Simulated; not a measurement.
# Interface layers in Ag/MgO/Ti, part 4 of 7

What does a monolayer at the interface do to tunnelling in Ag/MgO/Ti? The lower electrode is Ag fcc(111), the upper one Ti hcp(0001); the barrier is MgO rock salt(111) (O and Mg faces). In the first transport cell, after relaxation, the nearest pair of electrode and barrier is Ag–O at 2.09 Å, along the normal, at the lower face and Ti–Mg at 3.23 Å, at a slant, at the upper one. Added layers are forced onto the same net, whatever their own spacing. All share a net of side 2.97 Å, which strains the lower electrode by +1.2 %, the upper one by +1.4 % and the barrier by -1.2 %, against typed lattice constants near PBE's. The first steps treat the bulk electrodes alone.

PBE DFT, plane waves, PAW files (the session's first sound run).

So far, transmission at the Fermi level (a spin, zone mean): step 5 (the open system: T(E), inserted clean, atomic planes in the barrier 6) 1.9e-4; step 6 (conductance, inserted clean, atomic planes in the barrier 6) 2.4e-4.

## (7) Relaxing the interfaces, 16 atoms, spin none, start network

This step: PBE DFT, plane waves, PAW files.

System of this step: Ag/2 monolayer of Ta/MgO/Ti. The cell holds 16 atoms: 4 Ag, 2 Ta, 3 O, 3 Mg and 4 Ti. Cell: a = 2.970 Å, b = 2.970 Å, c = 46.314 Å, α = 90.0°, β = 90.0°, γ = 120.0°. Vacuum lies along c.

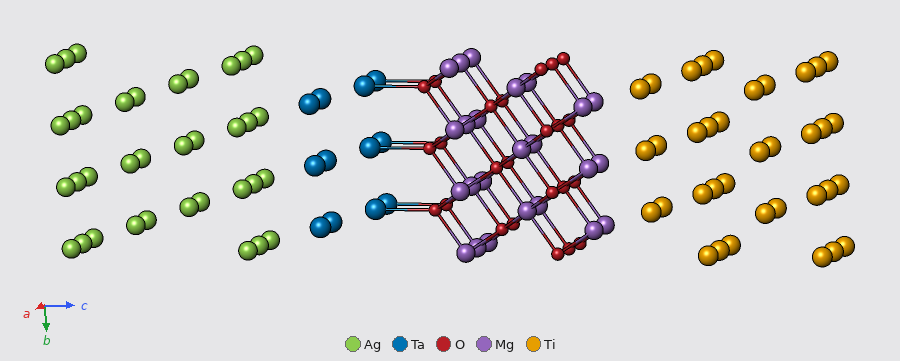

The cell of this step (silver green, tantalum blue, oxygen red, magnesium purple, titanium orange). 2×3×1 cells are drawn. Some periodic images of atoms are drawn too.

The new interface needs a relaxation of its own, since bond lengths at the faces set the dipole and the overlap. A short slab in vacuum serves: only the barrier and the layers next to it are taken over, and later cells can add or drop layers in the barrier's middle. The dipole correction removes the field that unlike faces would set up across the vacuum.

input.yaml

```yaml
crystal:
  lattice:
    - [2.97, 0.0, 0.0]
    - [-1.485, 2.5720954492, 0.0]
    - [0.0, 0.0, 46.3143409503]
  atoms:
    - { symbol: Ag, position: [0.0, 0.0, 0.1727326749] }
    - { symbol: Ag, position: [0.33333333, 0.66666667, 0.2240280126] }
    - { symbol: Ag, position: [0.66666667, 0.33333333, 0.2753233502] }
    - { symbol: Ag, position: [0.0, 0.0, 0.3266186879] }
    - { symbol: Ta, position: [0.33333333, 0.66666667, 0.3849547377] }
    - { symbol: Ta, position: [0.66666667, 0.33333333, 0.4378109362] }
    - { symbol: O, position: [0.66666667, 0.33333333, 0.4898466545] }
    - { symbol: Mg, position: [0.0, 0.0, 0.5165539255] }
    - { symbol: O, position: [0.33333333, 0.66666667, 0.5432611964] }
    - { symbol: Mg, position: [0.66666667, 0.33333333, 0.5699684673] }
    - { symbol: O, position: [0.0, 0.0, 0.5966757382] }
    - { symbol: Mg, position: [0.33333333, 0.66666667, 0.6233830092] }
    - { symbol: Ti, position: [0.66666667, 0.33333333, 0.6781052174] }
    - { symbol: Ti, position: [0.0, 0.0, 0.72782592] }
    - { symbol: Ti, position: [0.66666667, 0.33333333, 0.7775466225] }
    - { symbol: Ti, position: [0.0, 0.0, 0.8272673251] }
kpoints:
  mp_grid: { grid: [12, 12, 1] }
scf:
  occupations: { method: fermi_dirac, width: 0.1 }
  max_iter: 150
hamiltonian:
  xc: pbe
efield:
  axis: 3
  dipole_correction: true
relax:
  f_tol: 0.04
  max_steps: 60
output:
  forces: true
```

Command:

```bash
$ dft run input.yaml --threads 4 --pin off --max-ram 12288MiB --backend cpu --events-out ev --progress --plain --runs-dir out
```

Numbers of over 12 decimals in the logs are rounded to 6 here.

Log:

```text
[...]
Crystal: 16 atoms, lattice volume = 353.801 Å³
Basis set: ecut = 420 eV, 6755 PW (Γ), exchange–correlation on 40×40×640 points (8 copies of the dense FFT grid, shifted against one another)
Bands: 119, of which v1, the nominal top of the filled ones, is band 99 counted from 1 (98 counted from 0)
Symmetry: 6 space group operations
[...]
k-points: 19 of 144 (time reversal used)
[...]
SCF iter   1: F=—  HF=-67702.734445 eV  |F-HF|=—  |Δ(HF+E_count)|=         —  Δρ=1.27e-2  dr2=5.25e1  ethr=1.77e-3  p=-0.009 e·Å  D=-4.84e-3 V/Å  ΔV_dip=0.22 eV  dr2_dipole=5.69e1  V_vac-E_F(+/−)=4.26/4.02 eV  ⟨swp⟩=6.9  Hψ=8345  notcnv=0  defer=4
[...]
SCF iter   6: F=-67702.540951 eV  HF=-67702.540967 eV  |F-HF|=1.54e-5  |Δ(HF+E_count)|=   4.79e-5  Δρ=8.26e-5  dr2=3.12e-5  ethr=2.02e-8  p=-0.001 e·Å  D=-6.17e-4 V/Å  ΔV_dip=0.03 eV  dr2_dipole=2.13e-6  V_vac-E_F(+/−)=4.38/4.35 eV  ⟨swp⟩=3.8  Hψ=9459  notcnv=0
[...]
SCF 1 converged in 6 iterations: F = -67702.540951 eV  dr2 = 3.12e-5
[...]
relax step   1: F+E_penalty+E_count = -67702.54095125 eV  Δ(F+E_penalty+E_count) = +0.000e0 eV  max|allowed force component| = 4.432e0 eV/Å  Δτ_max = 0.0000 Å  (6 SCF iters, dr2 threshold 4.00e-5 eV, accepted)
[...]
SCF iter   1: F=—  HF=-67703.864383 eV  |F-HF|=—  |Δ(HF+E_count)|=         —  Δρ=9.12e-3  dr2=1.08e1  ethr=3.10e-3  p=-0.001 e·Å  D=-6.17e-4 V/Å  ΔV_dip=0.03 eV  dr2_dipole=5.22e0  V_vac-E_F(+/−)=4.34/4.31 eV  ⟨swp⟩=4.7  Hψ=5054  notcnv=0  defer=5
[...]
SCF iter   7: F=-67703.676334 eV  HF=-67703.676343 eV  |F-HF|=8.65e-6  |Δ(HF+E_count)|=   1.63e-5  Δρ=4.46e-5  dr2=9.54e-6  ethr=3.47e-8  p=-0.001 e·Å  D=-5.27e-4 V/Å  ΔV_dip=0.02 eV  dr2_dipole=4.90e-6  V_vac-E_F(+/−)=4.38/4.36 eV  ⟨swp⟩=4.0  Hψ=6820  notcnv=0
[...]
SCF 2 converged in 7 iterations: F = -67703.676334 eV  dr2 = 9.54e-6
relax step   2: F+E_penalty+E_count = -67703.67633417 eV  Δ(F+E_penalty+E_count) = -1.135e0 eV  max|allowed force component| = 2.866e0 eV/Å  Δτ_max = 0.1940 Å  (7 SCF iters, dr2 threshold 1.00e-4 eV, accepted)
SCF iter   1: F=—  HF=-67704.294359 eV  |F-HF|=—  |Δ(HF+E_count)|=         —  Δρ=1.19e-2  dr2=9.20e0  ethr=3.10e-3  p=-0.001 e·Å  D=-5.29e-4 V/Å  ΔV_dip=0.02 eV  dr2_dipole=4.15e0  V_vac-E_F(+/−)=4.34/4.32 eV  ⟨swp⟩=4.9  Hψ=5620  notcnv=0  defer=3
[...]
SCF iter   7: F=-67703.924870 eV  HF=-67703.924880 eV  |F-HF|=1.02e-5  |Δ(HF+E_count)|=   1.11e-5  Δρ=6.33e-5  dr2=1.91e-5  ethr=5.05e-8  p=0.000 e·Å  D=1.90e-4 V/Å  ΔV_dip=-0.01 eV  dr2_dipole=6.61e-7  V_vac-E_F(+/−)=4.35/4.36 eV  ⟨swp⟩=3.1  Hψ=8498  notcnv=0
[...]
SCF 3 converged in 7 iterations: F = -67703.924870 eV  dr2 = 1.91e-5
relax step   3: F+E_penalty+E_count = -67703.92486976 eV  Δ(F+E_penalty+E_count) = -2.485e-1 eV  max|allowed force component| = 3.643e0 eV/Å  Δτ_max = 0.1948 Å  (7 SCF iters, dr2 threshold 1.00e-4 eV, accepted)
[...]
relax step   4: F+E_penalty+E_count = -67704.25142003 eV  Δ(F+E_penalty+E_count) = -3.266e-1 eV  max|allowed force component| = 7.540e-1 eV/Å  Δτ_max = 0.2000 Å  (7 SCF iters, dr2 threshold 1.00e-4 eV, accepted)
[...]
relax step   5: F+E_penalty+E_count = -67704.31138690 eV  Δ(F+E_penalty+E_count) = -5.997e-2 eV  max|allowed force component| = 4.798e-1 eV/Å  Δτ_max = 0.1911 Å  (8 SCF iters, dr2 threshold 3.55e-5 eV, accepted)
[...]
relax step   6: F+E_penalty+E_count = -67704.33750599 eV  Δ(F+E_penalty+E_count) = -2.612e-2 eV  max|allowed force component| = 1.900e-1 eV/Å  Δτ_max = 0.1374 Å  (7 SCF iters, dr2 threshold 1.44e-5 eV, accepted)
[...]
relax step   7: F+E_penalty+E_count = -67704.34291594 eV  Δ(F+E_penalty+E_count) = -5.410e-3 eV  max|allowed force component| = 8.066e-2 eV/Å  Δτ_max = 0.0255 Å  (6 SCF iters, dr2 threshold 5.67e-6 eV, accepted)
[...]
relax step   8: F+E_penalty+E_count = -67704.34395618 eV  Δ(F+E_penalty+E_count) = -1.040e-3 eV  max|allowed force component| = 5.893e-2 eV/Å  Δτ_max = 0.0093 Å  (6 SCF iters, accepted)
SCF iter   1: F=—  HF=-67704.344209 eV  |F-HF|=—  |Δ(HF+E_count)|=         —  Δρ=7.01e-4  dr2=2.04e-2  ethr=7.79e-5  p=0.001 e·Å  D=2.89e-4 V/Å  ΔV_dip=-0.01 eV  dr2_dipole=4.49e-3  V_vac-E_F(+/−)=4.34/4.35 eV  ⟨swp⟩=2.3  Hψ=3298  notcnv=0  defer=17
[...]
SCF iter   7: F=-67704.344120 eV  HF=-67704.344120 eV  |F-HF|=1.49e-8  |Δ(HF+E_count)|=   4.25e-8  Δρ=2.53e-6  dr2=5.08e-8  ethr=5.05e-11  p=0.001 e·Å  D=2.72e-4 V/Å  ΔV_dip=-0.01 eV  dr2_dipole=2.76e-9  V_vac-E_F(+/−)=4.34/4.35 eV  ⟨swp⟩=5.0  Hψ=7788  notcnv=0
[...]
SCF 9 converged in 7 iterations: F = -67704.344120 eV  dr2 = 5.08e-8
relax step   9: F+E_penalty+E_count = -67704.34412011 eV  Δ(F+E_penalty+E_count) = -1.639e-4 eV  max|allowed force component| = 1.057e-2 eV/Å  Δτ_max = 0.0071 Å  (7 SCF iters, accepted)
SCF converged after 7 iterations
Free energy (F): -67704.344120 eV
[...]
Internal energy: -67704.020700 eV  (E = F + TS)
E sigma→0 (E₀):  -67704.182410 eV
Entropy (-TS):   -0.323421 eV (-20.214 meV/atom)
Fermi energy:    8.313425 eV
Dipole field:    D = 0.000219 V/Å  (p = 0.000428 e·Å, saw-weighted, corrected)
Work function:   Φ+ = 4.3367 eV   Φ− = 4.3471 eV
[...]
--- Forces (eV/Å), atoms counted from 1 ---
  atom   1  Ag    -0.00000000     0.00000000    -0.00064010
  atom   2  Ag     0.00000000    -0.00000000     0.00038550
  atom   3  Ag    -0.00000000    -0.00000000    -0.00019794
  atom   4  Ag     0.00000000    -0.00000000    -0.00085547
  atom   5  Ta     0.00000000    -0.00000000     0.00060122
  atom   6  Ta     0.00000000     0.00000000    -0.00578327
  atom   7  O      0.00000000    -0.00000000     0.00591548
  atom   8  Mg     0.00000000     0.00000000     0.01057350
  atom   9  O     -0.00000000    -0.00000000    -0.00329340
  atom  10  Mg     0.00000000     0.00000000    -0.00739044
  atom  11  O      0.00000000     0.00000000     0.00219615
  atom  12  Mg    -0.00000000     0.00000000    -0.00193641
  atom  13  Ti     0.00000000    -0.00000000     0.00349661
  atom  14  Ti     0.00000000     0.00000000    -0.00241832
  atom  15  Ti     0.00000000    -0.00000000    -0.00252169
  atom  16  Ti     0.00000000     0.00000000     0.00197019
  max |Σ_I F_I| component: 1.02e-4 eV/Å
--- Relaxed structure (9 steps of the walk, 9 accepted, 0 SCFs on fresh bases) ---
  F+E_penalty+E_count = -67704.34412011 eV   max|allowed force component| = 1.057e-2 eV/Å
  atoms:
    - { symbol: Ag, position: [1.6471570931109983e-17, -5.5511151179559156e-17, 0.183575] }
    - { symbol: Ag, position: [0.333333, 0.666667, 0.234265] }
    - { symbol: Ag, position: [0.666667, 0.333333, 0.285051] }
[...]
- { symbol: Ta, position: [0.333333, 0.666667, 0.388509] }
    - { symbol: Ta, position: [0.666667, 0.333333, 0.445028] }
    - { symbol: O, position: [0.666667, 0.333333, 0.486791] }
[...]
- { symbol: O, position: [0.333333, 0.666667, 0.538108] }
    - { symbol: Mg, position: [0.666667, 0.333333, 0.563656] }
    - { symbol: O, position: [-1.5869833993301832e-17, -5.5511151179559156e-17, 0.591341] }
    - { symbol: Mg, position: [0.333333, 0.666667, 0.617680] }
    - { symbol: Ti, position: [0.666667, 0.333333, 0.674390] }
[...]
- { symbol: Ti, position: [0.666667, 0.333333, 0.774095] }
[...]
```

Wall time 3 min (4 threads of Arm Neoverse V1, shared host); peak memory 1.5 GiB; 12 min of CPU time.

Step by step:

| step | energy less that of the first step (eV) | largest force component (eV/Å) |
| --- | --- | --- |
| 1 | 0.0000 | 4.4321 |
| 2 | -1.1354 | 2.8663 |
| 3 | -1.3839 | 3.6427 |
| 4 | -1.7105 | 0.7540 |
| 5 | -1.7704 | 0.4798 |
| 6 | -1.7966 | 0.1900 |
| 7 | -1.8020 | 0.0807 |
| 8 | -1.8030 | 0.0589 |
| 9 | -1.8032 | 0.0106 |

Forces are held to the 6 operations that the run works with; a distortion that breaks them can't arise in this run.

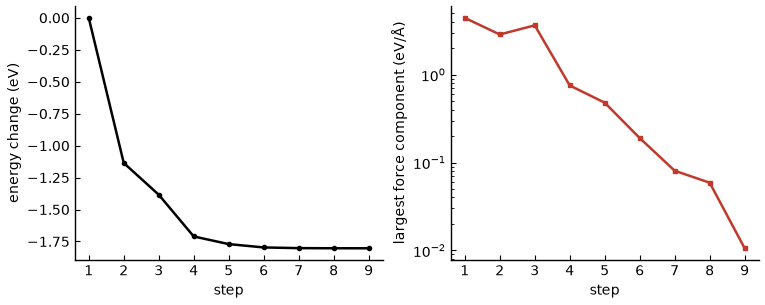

Energy and largest force along the relaxation.

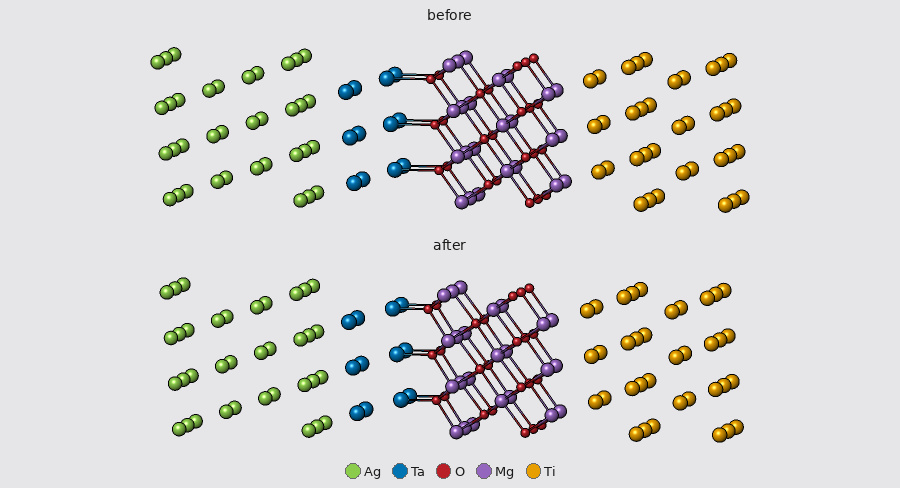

The structure before and after the relaxation, drawn at the same scale.

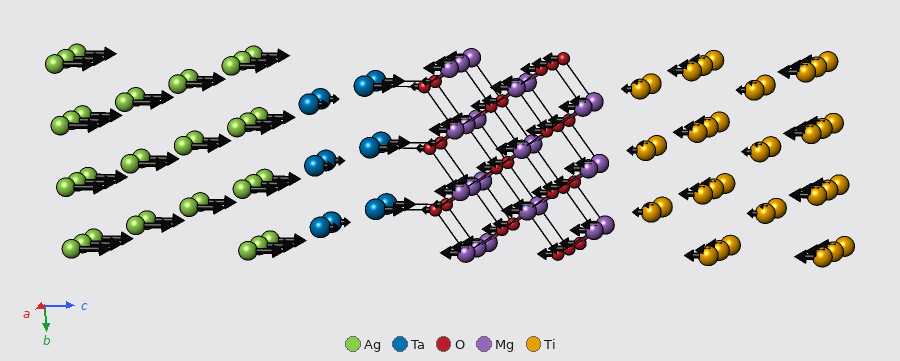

Displacements in the relaxation, exaggerated; the longest in the cell stands for 0.50 Å. 2×3×1 cells are drawn. Some periodic images of atoms are drawn too.

The atoms that moved most (Å):

| atom | dx | dy | dz | length |
| --- | --- | --- | --- | --- |
| Ag1 | 0.000 | 0.000 | 0.502 | 0.502 |
| Ag2 | 0.000 | 0.000 | 0.474 | 0.474 |
| Ag3 | 0.000 | 0.000 | 0.451 | 0.451 |
| Ag4 | 0.000 | 0.000 | 0.449 | 0.449 |
| Ta6 | 0.000 | 0.000 | 0.334 | 0.334 |
| Ti16 | 0.000 | 0.000 | -0.314 | 0.314 |
| Mg10 | 0.000 | 0.000 | -0.292 | 0.292 |
| Mg8 | 0.000 | 0.000 | -0.291 | 0.291 |

This step gave:

```yaml
free_energy: -67704.3441 eV
fermi_energy: 8.313 eV
```

The largest force component on a free atom ends at 0.011 eV/Å. At one or more of this run's solves the program warned of density in the dipole ramp over its bound, where dipole, forces and levels can be off.

[end of part 4 of 7]

[Logs are printed without paths, hosts, clocks, repeated set-up lines and the standing remarks that a program may print on its own settings, such as how far it seeks lower states.]

[Hosts, paths, dates, database ids (printed as entryN), source tags and the programs' standing remarks are cut or masked in the printed files.]
